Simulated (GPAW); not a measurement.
# VSi2As4 monolayer: dipole along the normal against field, fitted and tested on a withheld row

System: VSi2As4 monolayer, 4 As, 2 Si and 1 V in the cell. Cell as run: a = 3.642, b = 3.642, c = 27.870 Å, angles 90.0, 90.0, 120.0°, 7 atoms. From the study “Screening of a field by VSi2As4 monolayer”.

Method: GPAW, PAW setups; layer in a repeated cell with vacuum, relaxation of atoms and in-plane cell; induced dipole against applied field (GPAW 26.7.0). Settings shared by all rows: cutoff 400 eV. One magnetic start was tried; another order may lie lower. The layer's cell and atoms come from the relaxation; spin-orbit coupling and temperature are left out.

Results; the value marked ? is withheld:

| field (V/Å) | dipole along the normal (e·Å) |
| --- | --- |
| -0.2 | -0.1520 |
| -0.1 | -0.0760 |
| -0.05 | -0.0380 |
| 0 | 0.0004 |
| 0.05 | 0.0380 |
| 0.1 | ? |
| 0.2 | 0.1520 |
| 0.3 | 0.2281 |

What dipole along the normal should the row at field = 0.1 V/Å hold? Fit a suitable law to the other rows.

**Law.** In a weak field the induced dipole is proportional to the field, so the points should lie on a straight line whose intercept is the permanent dipole. In symbols, p = c0 + c1 F, with dipole along the normal in e·Å.

**Fit.** Least squares on 7 rows: the means are 0.0285714 for F and 0.0217857 for the value; the sums about the means are Sxx = 0.179286 and Sxy = 0.136273. So c1 = Sxy/Sxx = 0.760088 and c0 = 0.0217857 − c1 × 0.0285714 = 6.8924e-5.

| field (V/Å) | computed | fit | computed − fit |
| --- | --- | --- | --- |
| -0.2 | -0.1520 | -0.15195 | -0.00005 |
| -0.1 | -0.0760 | -0.07594 | -0.00006 |
| -0.05 | -0.0380 | -0.03794 | -0.00006 |
| 0 | 0.0004 | 0.00007 | 0.00033 |
| 0.05 | 0.0380 | 0.03807 | -0.00007 |
| 0.2 | 0.1520 | 0.15209 | -0.00009 |
| 0.3 | 0.2281 | 0.22810 | 0.00000 |

The slope, 0.76 e Å²/V, is the response of the cell; times 14.40 eV Å it is a polarisability volume α of 10.9 Å³. Over the cell's area of 11.48 Å², 4πα/A = 12 Å, which in a slab model is d (1 − 1/ε).

**Prediction.** At field = 0.1 V/Å the law predicts 0.07608 e·Å. The computed value is 0.0760 e·Å, 0.00008 below the prediction (0.1 % of it). The row lies between fitted rows, so this is an interpolation. The miss is smaller than the rms residual of the fit, 0.00014.

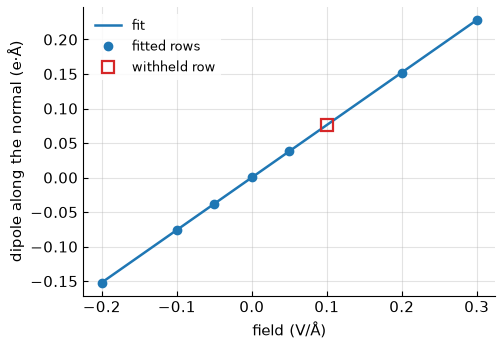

The rows, the fitted law and the withheld row.

Measured cost of this study's runs, whether or not they are used above (GPAW, whole script, PBE, spin-polarised, VSi2As4, 7 atoms, k-mesh 9×9, cutoff 400 eV): 8 runs, 89 s to 6.5 min each, on 1 thread of Intel Xeon 6975P-C (Granite Rapids), shared host.

[Hosts, paths, dates, database ids (printed as entryN), source tags and the programs' standing remarks are cut or masked in the printed files.]
